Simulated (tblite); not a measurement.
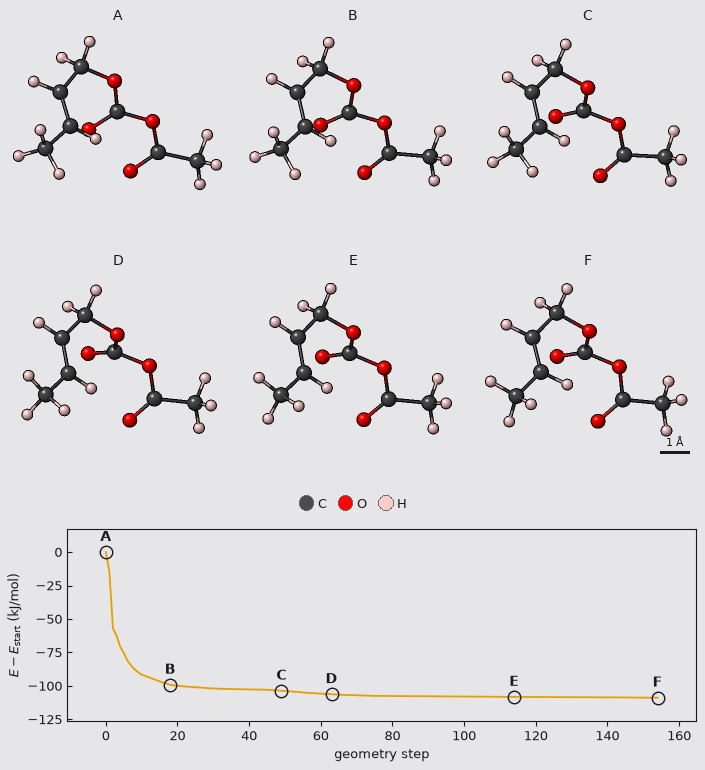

Frames of a relaxation of C$_{7}$H$_{10}$O$_{4}$, marked on the history of the run. Style: ball-and-stick. Shown from a free direction.

The calculation used GFN2-xTB geometry optimisation, gas phase in tblite 0.8.0. 

Question: What happens along the run?

Answer: After 154 geometry steps the energy has fallen by 108.8 kJ/mol. The largest move after the best rigid fit is that of an H atom, 1.04 Å. By element the largest moves are H 1.04 Å, O 0.76 Å, C 0.24 Å. Near-neighbour distances that change, for instance: C–O 1.256 → 1.189 Å, C–O 1.383 → 1.323 Å, C–H 1.131 → 1.088 Å, C–O 1.412 → 1.379 Å. Among the angles between lasting bonds that change: O–C–O 117.3° → 106.9°, C–O–C 125.8° → 116.0°, O–C–C 117.6° → 109.2°. Groups turn about C–C by about 50°, C–O by about 25°, C–O by about 20°. The run took 4.3 s on 1 thread of Intel(R) Xeon(R) Processor @ 2.50GHz, on a shared host. From step 0 to 18: H atoms move most (0.28 Å), energy −99.2 kJ/mol. From step 18 to 49: an O atom moves most (0.47 Å), energy −4.47 kJ/mol. From step 49 to 63: an O atom moves most (0.35 Å), energy −2.60 kJ/mol. From step 63 to 114: an H atom moves most (0.29 Å), energy −2.00 kJ/mol. From step 114 to 154: H atoms move most (0.30 Å), energy −0.57 kJ/mol.

```csv
step,"E − E(0), kJ/mol"
0,0.00
1,-14.70
2,-57.20
3,-62.39
4,-70.57
5,-75.34
6,-80.82
7,-84.50
8,-87.59
9,-89.83
10,-91.55
18,-99.16
25,-100.99
33,-102.24
40,-102.59
48,-103.45
55,-104.98
63,-106.23
71,-107.12
78,-107.53
86,-107.73
93,-107.89
101,-108.02
109,-108.14
116,-108.25
124,-108.36
131,-108.42
139,-108.47
146,-108.73
154,-108.81
```
